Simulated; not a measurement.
# Layer-resolved density of states of Sc/Nb(100)

The density of states of Sc/Nb(100), projected onto the atoms of each layer (PBEsol, 5 × 5 k-points in the plane). Symbols along the top name the layers, the dashed line is the Fermi level. The brightest or darkest 1 % of values share one colour.

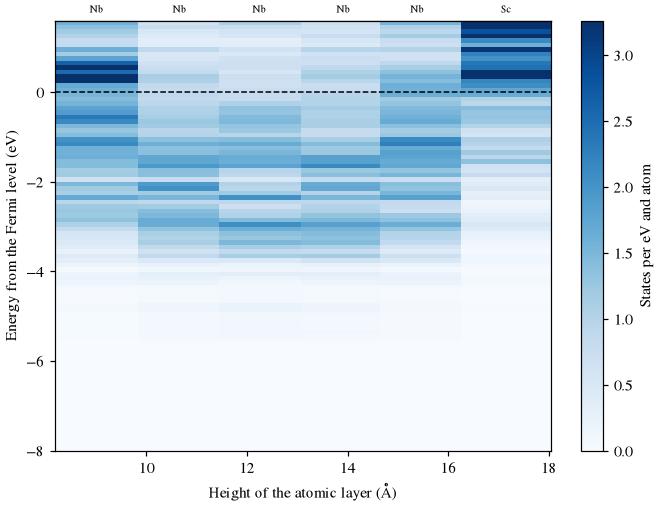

Within 1 eV of the Fermi level the Nb layer at 9.0 Å has the most states, 1.99 per eV and atom, and the Nb layers at 10.7, 12.2 and 13.9 Å the fewest, 0.91. There is one Sc atom to 21.8 Å² of surface. Sc sits on the upper face alone, at bridge sites; whether it would rather sit elsewhere isn't told here. The lower face is bare. Only some of the empty bands were computed, so the map stops below the last of them and may lack states near its top.

Run time: 18 min on 4 threads of Intel Xeon Platinum 8259CL at 2.50GHz (Skylake/Cascade Lake), shared host (relaxation of atoms and DOS, PBEsol, ScNb10, 22 atoms, k-mesh 5×5×1, cutoff 420 eV).
